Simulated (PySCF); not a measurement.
# Excited-state calculation of CH₇B₃N₄

System: CH₇B₃N₄, SMILES C=NB1NBNBN1.
Method: TDDFT PBE0/def2-SVPD, vertical, gas phase, core orbitals frozen in the response (PySCF 2.14.0).

The geometry comes from this level: GFN2-xTB.

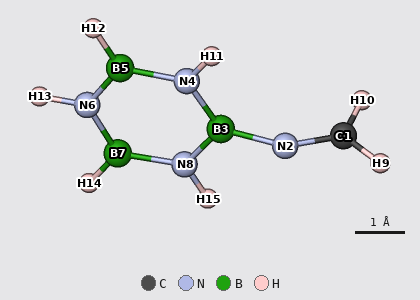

**Figure 1.** The structure as given in the input (ball-and-stick view, seen at a tilt; atoms are numbered from 1 in the order of the input). Bond lengths as drawn: B–H 1.18 Å, B–N 1.41 to 1.43 Å, C–H 1.09 to 1.10 Å, C–N 1.24 Å and H–N 1.01 Å.

The input:
```
{"job": {"kind": "uv", "xc": "PBE0", "basis": "def2-SVPD", "nstates": 6, "ntriplets": 2}, "charge": 0, "multiplicity": 1}
C      3.062118     0.231704    -0.466256
N      1.947133     0.177774     0.072391
B      0.559511     0.051567    -0.113902
N     -0.277841     1.205643    -0.232564
B     -1.686531     1.118582    -0.274818
N     -2.259511    -0.176380    -0.189504
B     -1.490957    -1.362448    -0.066143
N     -0.086296    -1.222430    -0.032968
H      3.959001     0.351495     0.142222
H      3.231130     0.163891    -1.548777
H      0.163762     2.110417    -0.278402
H     -2.353987     2.079853    -0.381856
H     -3.263834    -0.257729    -0.215865
H     -1.998757    -2.420126     0.000009
H      0.490644    -2.043823     0.058864
```

The first line tells a small driver script what to run in PySCF; the rest is the geometry in Å.

Command:
```bash
OMP_NUM_THREADS=1 python <driver script> task.json out
```

Log:
```
coarse grid: 12936 points
cycle   1  E = -335.3804927091  dE =  1.208e+00  |g| = 6.171e-01  |ddm| = 8.971e+00
cycle   2  E = -335.2689647521  dE =  1.115e-01  |g| = 9.393e-01  |ddm| = 2.678e+00
cycle   3  E = -335.4702835474  dE = -2.013e-01  |g| = 1.178e-01  |ddm| = 1.721e+00
cycle   4  E = -335.4729460480  dE = -2.663e-03  |g| = 5.663e-02  |ddm| = 2.770e-01
cycle   5  E = -335.4736122789  dE = -6.662e-04  |g| = 1.399e-02  |ddm| = 1.242e-01
cycle   6  E = -335.4736581363  dE = -4.586e-05  |g| = 2.300e-03  |ddm| = 3.004e-02
cycle   7  E = -335.4736592469  dE = -1.111e-06  |g| = 7.866e-04  |ddm| = 8.242e-03
final grid: 126408 points
cycle   8  E = -335.5061879750  dE = -3.590e-05  |g| = 9.023e-03  |ddm| = 3.698e-01
cycle   9  E = -335.5061748059  dE =  1.317e-05  |g| = 1.208e-02  |ddm| = 3.312e-02
cycle  10  E = -335.5062064060  dE = -3.160e-05  |g| = 1.233e-03  |ddm| = 1.917e-02
cycle  11  E = -335.5062067426  dE = -3.367e-07  |g| = 3.830e-04  |ddm| = 2.489e-03
cycle  12  E = -335.5062067726  dE = -3.002e-08  |g| = 1.307e-04  |ddm| = 9.805e-04
cycle  13  E = -335.5062067764  dE = -3.768e-09  |g| = 2.455e-05  |ddm| = 2.850e-04
cycle  14  E = -335.5062067765  dE = -1.451e-10  |g| = 5.448e-06  |ddm| = 8.199e-05
```

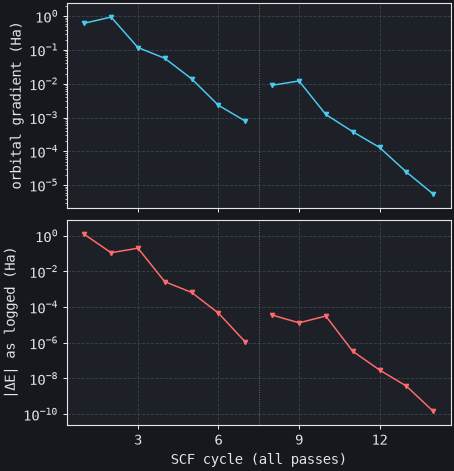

**Figure 2.** Convergence of the self-consistent field: orbital gradient and size of the energy change against the SCF cycle. The dotted line marks the change from a coarse to the final integration grid. The first 7 cycles use a coarse grid, the final grid takes over at cycle 8, and the field converges after 14 cycles in all.

```
converged SCF energy = -335.5062067765

Static polarisability (au): isotropic 81.922, principal 56.392 77.160 112.214

Singlet excitations
state   eV       nm        f      main configurations
  1   4.0317    307.5   0.00013   H->L 0.95
  2   5.9531    208.3   0.02699   H->L+1 0.96
  3   6.1967    200.1   0.00507   H-1->L 0.79, H->L+2 0.18
  4   6.2023    199.9   0.01020   H->L+2 0.72, H-1->L 0.20
  5   6.4107    193.4   0.00002   H-2->L 0.89
  6   6.7410    183.9   0.05670   H->L+3 0.91

Triplet excitations (Tamm-Dancoff, eV): 3.4098 5.1708
```

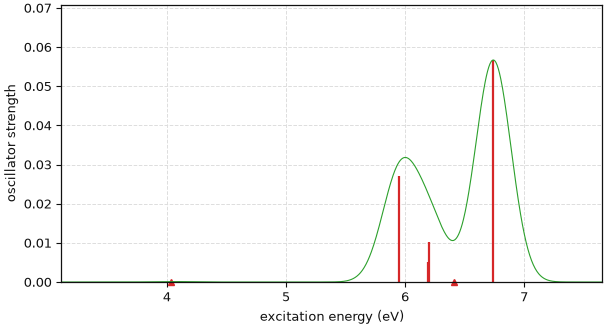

**Figure 3.** Computed excitations as sticks (degenerate states added up, dark ones marked on the axis), with a Gaussian envelope of 0.35 eV full width at half maximum, scaled to the tallest. Of the 6 states the lowest lies at 4.03 eV (f = 0.000); the strongest line is at 6.74 eV, or 184 nm (f = 0.057).

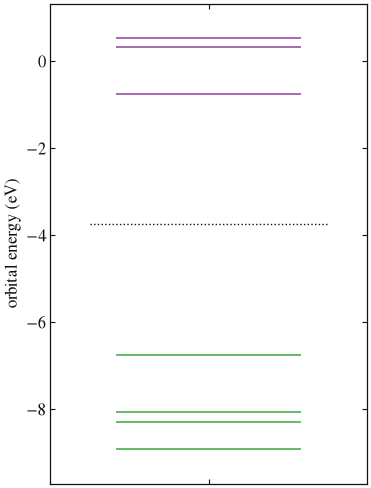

**Figure 4.** Orbital energies near the frontier; the dotted line parts filled from empty levels, and levels within 0.02 eV of each other stand side by side. Highest filled −6.76 eV, lowest empty −0.74 eV, 6.02 eV apart.

Key numbers:

- outcome: converged
- total energy: −335.506207 hartree
- HOMO: −6.76 eV
- LUMO: −0.74 eV
- dipole moment: 1.80 D
- mean polarisability: 81.92 a.u.
- lowest singlet excitation: 4.03 eV
- hardware: 1 CPU thread, shared host
- wall time: 31 s
- peak memory: 0.87 GiB

Hardware: one thread of Arm Neoverse V1. The machine was shared with other jobs.
